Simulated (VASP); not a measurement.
# 2H-WSe2 monolayer and its bilayer

Aim: relax 2H-WSe2 monolayer, place its levels against the vacuum, then find how two sheets stack and bind.

Method: r2SCAN with rVV10, no spin polarisation; plane waves and PAW (W, Se), in the first sound run; inputs show where later runs differ, in VASP 6.6.1.

### 1. Starting point

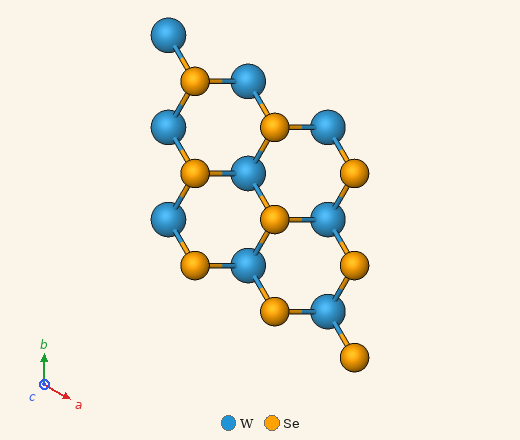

Start, viewed from above; tungsten blue, selenium orange. 3×3×1 cells are drawn.

The cell holds 3 atoms: 1 W and 2 Se. Cell: a = 3.320 Å, b = 3.320 Å, c = 22.000 Å, α = 90.0°, β = 90.0°, γ = 120.0°. Vacuum lies along c.

As a file:

```xyz
3
Lattice="3.3200 0.0000 0.0000 -1.6600 2.8752 0.0000 0.0000 0.0000 22.0000" Properties=species:S:1:pos:R:3
W     0.0000    1.9168   11.0000
Se    1.6600    0.9584    9.3300
Se    1.6600    0.9584   12.6700
```

### 2. Relaxing the monolayer

The sheet's cell relaxes in its plane with the atoms, while the vacuum is kept.

INCAR

```
SYSTEM = WSe2
PREC = Normal
ENCUT = 350
EDIFF = 1E-06
NELM = 120
ISMEAR = 0
SIGMA = 0.03
LREAL = .FALSE.
ALGO = Normal
METAGGA = R2SCAN
LUSE_VDW = .TRUE.
IVDW_NL = 2
BPARAM = 11.95
CPARAM = 0.0093
LASPH = .TRUE.
NBANDS = 15
LORBIT = 11
LWAVE = .FALSE.
LCHARG = .FALSE.
KPAR = 4
IBRION = 2
NSW = 50
ISIF = 3
EDIFFG = -0.015
POTIM = 0.4
IDIPOL = 3
LDIPOL = .TRUE.
DIPOL = 0.5 0.5 0.5
LATTICE_CONSTRAINTS = .TRUE. .TRUE. .FALSE.
```

POSCAR

```
WSe2
1.0
    3.3200000000      0.0000000000      0.0000000000
   -1.6600000000      2.8752043406      0.0000000000
    0.0000000000      0.0000000000     22.0000000000
W Se
1 2
Direct
    0.3333333333      0.6666666667      0.5000000000
    0.6666666667      0.3333333333      0.4240909091
    0.6666666667      0.3333333333      0.5759090909
```

KPOINTS

```
Automatic mesh
0
Gamma
12 12 1
0 0 0
```

PAW data sets: W and Se (PBE family, release 64).

Launch:

```bash
> mpirun -np 4 vasp_std
```

Output:

```text
[banner, memory and clock lines left out]
running    4 mpi-ranks, on    1 nodes
 distrk:  each k-point on    1 cores,    4 groups
 distr:  one band on    1 cores,    1 groups

 POSCAR found type information on POSCAR W Se
 POSCAR found :  2 types and       3 ions
|                                                                             |
|               ----> ADVICE to this user running VASP <----                  |
|                                                                             |
|     You have switched on vdW-DFT.                                           |
|     This routine was written and supplied by Jiri Klimes. We recommend      |
|     that you carefully read and cite the following publications:            |
|       J. Klimes, D.R. Bowler, A. Michelides                                 |
|          J. Phys.: Cond Matt. 22 022201 (2010)                              |
|       J. Klimes, D.R. Bowler, A. Michelides                                 |
|          Phys. Rev. B. 83, 195131 (2011)                                    |
|     and references therein.                                                 |
|                                                                             |

|                                                                             |
|               ----> ADVICE to this user running VASP <----                  |
|                                                                             |
|     You enforced a specific xc type in the INCAR file but a different       |
|     [... a line on the potential file left out ...]
|     I HOPE YOU KNOW WHAT YOU ARE DOING!                                     |
|                                                                             |

 LDA part: xc-table for (None), standard interpolation
 POSCAR, INCAR and KPOINTS ok, starting setup
 FFT: planning ... GRIDC
 FFT: planning ... GRID_SOFT
 FFT: planning ... GRID
 WAVECAR not read
 entering main loop
       N       E                     dE             d eps       ncg     rms          rms(c)
Total rVV10 correction in eV:      0.5501697    25.4157814
Total rVV10 correction in eV:      0.5501697    25.4157814
Total rVV10 correction in eV:      0.5501697    25.4157814
Total rVV10 correction in eV:      0.5501697    25.4157814
DAV:   1     0.468544674168E+02    0.46854E+02   -0.50863E+03   570   0.651E+02
DAV:   2    -0.722912963692E+02   -0.11915E+03   -0.11160E+03   887   0.152E+02
DAV:   3    -0.837887453162E+02   -0.11497E+02   -0.11395E+02   801   0.585E+01
DAV:   4    -0.839758806741E+02   -0.18714E+00   -0.18658E+00   726   0.884E+00
DAV:   5    -0.839792349904E+02   -0.33543E-02   -0.33530E-02   752   0.106E+00    0.202E+01
Total rVV10 correction in eV:      0.5500356    25.4163712
Total rVV10 correction in eV:      0.5500356    25.4163712
Total rVV10 correction in eV:      0.5500356    25.4163712
Total rVV10 correction in eV:      0.5500356    25.4163712
DAV:   6    -0.814415164577E+02    0.25377E+01   -0.32556E+00   804   0.129E+01    0.848E+00
Total rVV10 correction in eV:      0.5437811    25.4186947
Total rVV10 correction in eV:      0.5437811    25.4186947
Total rVV10 correction in eV:      0.5437811    25.4186947
Total rVV10 correction in eV:      0.5437811    25.4186947
DAV:   7    -0.813948330615E+02    0.46683E-01   -0.14367E+00   760   0.102E+01    0.623E+00
Total rVV10 correction in eV:      0.5453668    25.4187915
Total rVV10 correction in eV:      0.5453668    25.4187915
Total rVV10 correction in eV:      0.5453668    25.4187915
Total rVV10 correction in eV:      0.5453668    25.4187915
DAV:   8    -0.812749872413E+02    0.11985E+00   -0.23818E-01   773   0.441E+00    0.664E-01
Total rVV10 correction in eV:      0.5474841    25.4183910
Total rVV10 correction in eV:      0.5474841    25.4183910
Total rVV10 correction in eV:      0.5474841    25.4183910
Total rVV10 correction in eV:      0.5474841    25.4183910
DAV:   9    -0.812822823439E+02   -0.72951E-02   -0.28856E-02   710   0.126E+00    0.711E-01
Total rVV10 correction in eV:      0.5495737    25.4182632
Total rVV10 correction in eV:      0.5495737    25.4182632
Total rVV10 correction in eV:      0.5495737    25.4182632
Total rVV10 correction in eV:      0.5495737    25.4182632
DAV:  10    -0.812842070759E+02   -0.19247E-02   -0.52896E-03   724   0.470E-01    0.164E-01
Total rVV10 correction in eV:      0.5500541    25.4180734
Total rVV10 correction in eV:      0.5500541    25.4180734
Total rVV10 correction in eV:      0.5500541    25.4180734
Total rVV10 correction in eV:      0.5500541    25.4180734
DAV:  11    -0.812846830952E+02   -0.47602E-03   -0.31493E-04   759   0.139E-01    0.196E-01
Total rVV10 correction in eV:      0.5514580    25.4175112
Total rVV10 correction in eV:      0.5514580    25.4175112
Total rVV10 correction in eV:      0.5514580    25.4175112
Total rVV10 correction in eV:      0.5514580    25.4175112
DAV:  12    -0.812858127570E+02   -0.11297E-02   -0.81005E-04   675   0.190E-01    0.548E-02
Total rVV10 correction in eV:      0.5513911    25.4174340
Total rVV10 correction in eV:      0.5513911    25.4174340
Total rVV10 correction in eV:      0.5513911    25.4174340
Total rVV10 correction in eV:      0.5513911    25.4174340
DAV:  13    -0.812857966122E+02    0.16145E-04   -0.42895E-05   605   0.517E-02    0.190E-02
Total rVV10 correction in eV:      0.5526052    25.4165242
Total rVV10 correction in eV:      0.5526052    25.4165242
Total rVV10 correction in eV:      0.5526052    25.4165242
Total rVV10 correction in eV:      0.5526052    25.4165242
DAV:  14    -0.812866556699E+02   -0.85906E-03   -0.50455E-04   598   0.130E-01    0.313E-02
Total rVV10 correction in eV:      0.5527934    25.4163703
Total rVV10 correction in eV:      0.5527934    25.4163703
Total rVV10 correction in eV:      0.5527934    25.4163703
Total rVV10 correction in eV:      0.5527934    25.4163703
DAV:  15    -0.812867425264E+02   -0.86857E-04   -0.17456E-05   675   0.279E-02    0.289E-02
Total rVV10 correction in eV:      0.5530929    25.4160028
Total rVV10 correction in eV:      0.5530929    25.4160028
Total rVV10 correction in eV:      0.5530929    25.4160028
Total rVV10 correction in eV:      0.5530929    25.4160028
DAV:  16    -0.812869453597E+02   -0.20283E-03   -0.12288E-04   570   0.673E-02    0.882E-03
Total rVV10 correction in eV:      0.5531193    25.4159414
Total rVV10 correction in eV:      0.5531193    25.4159414
Total rVV10 correction in eV:      0.5531193    25.4159414
Total rVV10 correction in eV:      0.5531193    25.4159414
DAV:  17    -0.812869928803E+02   -0.47521E-04   -0.10256E-05   738   0.179E-02    0.344E-03
Total rVV10 correction in eV:      0.5531556    25.4158293
[...]
Total rVV10 correction in eV:      0.5469377    25.4159233
Total rVV10 correction in eV:      0.5469377    25.4159233
Total rVV10 correction in eV:      0.5469377    25.4159233
Total rVV10 correction in eV:      0.5469377    25.4159233
DAV:   3    -0.812917278759E+02    0.48436E-02   -0.10592E-02   710   0.767E-01    0.402E-01
Total rVV10 correction in eV:      0.5455272    25.4159096
Total rVV10 correction in eV:      0.5455272    25.4159096
Total rVV10 correction in eV:      0.5455272    25.4159096
Total rVV10 correction in eV:      0.5455272    25.4159096
DAV:   4    -0.812906528890E+02    0.10750E-02   -0.43192E-03   584   0.420E-01    0.157E-01
Total rVV10 correction in eV:      0.5455278    25.4159151
Total rVV10 correction in eV:      0.5455278    25.4159151
Total rVV10 correction in eV:      0.5455278    25.4159151
Total rVV10 correction in eV:      0.5455278    25.4159151
DAV:   5    -0.812906720329E+02   -0.19144E-04   -0.24526E-04   591   0.119E-01    0.159E-01
Total rVV10 correction in eV:      0.5454437    25.4159019
Total rVV10 correction in eV:      0.5454437    25.4159019
Total rVV10 correction in eV:      0.5454437    25.4159019
Total rVV10 correction in eV:      0.5454437    25.4159019
DAV:   6    -0.812906979564E+02   -0.25923E-04   -0.27263E-05   584   0.355E-02    0.169E-01
Total rVV10 correction in eV:      0.5453720    25.4158971
Total rVV10 correction in eV:      0.5453720    25.4158971
Total rVV10 correction in eV:      0.5453720    25.4158971
Total rVV10 correction in eV:      0.5453720    25.4158971
DAV:   7    -0.812907315648E+02   -0.33608E-04   -0.55290E-04   738   0.157E-01    0.510E-01
Total rVV10 correction in eV:      0.5453511    25.4159100
Total rVV10 correction in eV:      0.5453511    25.4159100
Total rVV10 correction in eV:      0.5453511    25.4159100
Total rVV10 correction in eV:      0.5453511    25.4159100
DAV:   8    -0.812907236673E+02    0.78975E-05   -0.34689E-05   773   0.480E-02    0.568E-01
Total rVV10 correction in eV:      0.5453341    25.4159272
Total rVV10 correction in eV:      0.5453341    25.4159272
Total rVV10 correction in eV:      0.5453341    25.4159272
Total rVV10 correction in eV:      0.5453341    25.4159272
DAV:   9    -0.812907262895E+02   -0.26222E-05   -0.49219E-06   738   0.175E-02    0.610E-01
Total rVV10 correction in eV:      0.5453062    25.4159431
Total rVV10 correction in eV:      0.5453062    25.4159431
Total rVV10 correction in eV:      0.5453062    25.4159431
Total rVV10 correction in eV:      0.5453062    25.4159431
DAV:  10    -0.812907259053E+02    0.38423E-06   -0.16461E-06   640   0.943E-03
Total rVV10 correction in eV:      0.5457882    25.4157865
Total rVV10 correction in eV:      0.5457882    25.4157865
Total rVV10 correction in eV:      0.5457882    25.4157865
Total rVV10 correction in eV:      0.5457882    25.4157865
Total rVV10 correction in eV:      0.5452985    25.4159456
Total rVV10 correction in eV:      0.5452985    25.4159456
Total rVV10 correction in eV:      0.5452985    25.4159456
Total rVV10 correction in eV:      0.5452985    25.4159456
   2 F= -.81290726E+02 E0= -.81290726E+02  d E =-.362937E-02
 trial-energy change:   -0.003629  1 .order   -0.000690   -0.031488    0.030108
 step:   0.5809(harm=  0.5112)  dis= 0.00588  next Energy=   -81.296819 (dE=-0.972E-02)
 bond charge predicted
       N       E                     dE             d eps       ncg     rms          rms(c)
Total rVV10 correction in eV:      0.5460677    25.4159450
Total rVV10 correction in eV:      0.5460677    25.4159450
Total rVV10 correction in eV:      0.5460677    25.4159450
Total rVV10 correction in eV:      0.5460677    25.4159450
DAV:   1    -0.812999664129E+02   -0.92401E-02   -0.23924E-01   598   0.301E+00    0.122E+00
Total rVV10 correction in eV:      0.5473508    25.4158522
Total rVV10 correction in eV:      0.5473508    25.4158522
Total rVV10 correction in eV:      0.5473508    25.4158522
Total rVV10 correction in eV:      0.5473508    25.4158522
DAV:   2    -0.812975271111E+02    0.24393E-02   -0.10273E-02   591   0.816E-01    0.937E-01
Total rVV10 correction in eV:      0.5486871    25.4159544
Total rVV10 correction in eV:      0.5486871    25.4159544
Total rVV10 correction in eV:      0.5486871    25.4159544
Total rVV10 correction in eV:      0.5486871    25.4159544
DAV:   3    -0.812969231071E+02    0.60400E-03   -0.10096E-02   731   0.710E-01    0.348E-01
Total rVV10 correction in eV:      0.5486255    25.4158424
Total rVV10 correction in eV:      0.5486255    25.4158424
Total rVV10 correction in eV:      0.5486255    25.4158424
Total rVV10 correction in eV:      0.5486255    25.4158424
DAV:   4    -0.812960993215E+02    0.82379E-03   -0.22613E-03   696   0.421E-01    0.950E-02
Total rVV10 correction in eV:      0.5485880    25.4158353
Total rVV10 correction in eV:      0.5485880    25.4158353
Total rVV10 correction in eV:      0.5485880    25.4158353
Total rVV10 correction in eV:      0.5485880    25.4158353
DAV:   5    -0.812961729041E+02   -0.73583E-04   -0.14490E-04   619   0.834E-02    0.639E-02
Total rVV10 correction in eV:      0.5486134    25.4158276
Total rVV10 correction in eV:      0.5486134    25.4158276
Total rVV10 correction in eV:      0.5486134    25.4158276
Total rVV10 correction in eV:      0.5486134    25.4158276
DAV:   6    -0.812961701127E+02    0.27914E-05   -0.13649E-05   640   0.293E-02    0.292E-02
Total rVV10 correction in eV:      0.5486478    25.4158235
Total rVV10 correction in eV:      0.5486478    25.4158235
Total rVV10 correction in eV:      0.5486478    25.4158235
Total rVV10 correction in eV:      0.5486478    25.4158235
DAV:   7    -0.812961677557E+02    0.23570E-05   -0.36260E-06   675   0.161E-02    0.119E-02
Total rVV10 correction in eV:      0.5486586    25.4158196
Total rVV10 correction in eV:      0.5486586    25.4158196
Total rVV10 correction in eV:      0.5486586    25.4158196
Total rVV10 correction in eV:      0.5486586    25.4158196
DAV:   8    -0.812961687756E+02   -0.10198E-05   -0.27489E-07   502   0.432E-03    0.502E-03
Total rVV10 correction in eV:      0.5486722    25.4158118
Total rVV10 correction in eV:      0.5486722    25.4158118
Total rVV10 correction in eV:      0.5486722    25.4158118
Total rVV10 correction in eV:      0.5486722    25.4158118
DAV:   9    -0.812961732625E+02   -0.44869E-05   -0.74651E-07   499   0.614E-03    0.280E-03
Total rVV10 correction in eV:      0.5486765    25.4158055
Total rVV10 correction in eV:      0.5486765    25.4158055
Total rVV10 correction in eV:      0.5486765    25.4158055
Total rVV10 correction in eV:      0.5486765    25.4158055
DAV:  10    -0.812961751172E+02   -0.18547E-05   -0.19760E-07   523   0.394E-03    0.842E-04
Total rVV10 correction in eV:      0.5486826    25.4157965
Total rVV10 correction in eV:      0.5486826    25.4157965
Total rVV10 correction in eV:      0.5486826    25.4157965
Total rVV10 correction in eV:      0.5486826    25.4157965
DAV:  11    -0.812961766102E+02   -0.14930E-05   -0.28210E-07   579   0.419E-03    0.267E-04
Total rVV10 correction in eV:      0.5486826    25.4157940
Total rVV10 correction in eV:      0.5486826    25.4157940
Total rVV10 correction in eV:      0.5486826    25.4157940
Total rVV10 correction in eV:      0.5486826    25.4157940
DAV:  12    -0.812961763830E+02    0.22727E-06   -0.67372E-08   635   0.225E-03
Total rVV10 correction in eV:      0.5486838    25.4157855
Total rVV10 correction in eV:      0.5486838    25.4157855
Total rVV10 correction in eV:      0.5486838    25.4157855
Total rVV10 correction in eV:      0.5486838    25.4157855
Total rVV10 correction in eV:      0.5486851    25.4157879
Total rVV10 correction in eV:      0.5486851    25.4157879
Total rVV10 correction in eV:      0.5486851    25.4157879
Total rVV10 correction in eV:      0.5486851    25.4157879
   3 F= -.81296176E+02 E0= -.81296176E+02  d E =-.907985E-02
 curvature:  -0.25 expect dE=-0.585E-05 dE for cont linesearch -0.553E-05
 trial: gam= 0.00000 g(F)=  0.872E-05 g(S)=  0.146E-04 ort =-0.834E-03 (trialstep = 0.916E+00)
 search vector abs. value=  0.233E-04
 reached required accuracy - stopping structural energy minimisation
```

Wall time 2.4 min (4 MPI ranks of AMD EPYC 9R45, shared host); peak memory 1.2 GiB; 9.2 min of CPU time.

Lines that name or quote the potential files are left out of all logs, and their timing lines are given in words.

[end of part 1 of 9]

[Lines on the potential files, build, host, timing and source positions are cut from VASP's logs without a mark.]

[Logs are printed without paths, hosts, clocks, repeated set-up lines and the standing remarks that a program may print on its own settings, such as how far it seeks lower states.]

[Hosts, paths, dates, database ids (printed as entryN), source tags and the programs' standing remarks are cut or masked in the printed files.]

[Runs that stopped without an error message from VASP are left out.]

[In band tables of VASP the shares of atoms and orbitals are scaled to a sum of 1 inside the atoms' spheres.]
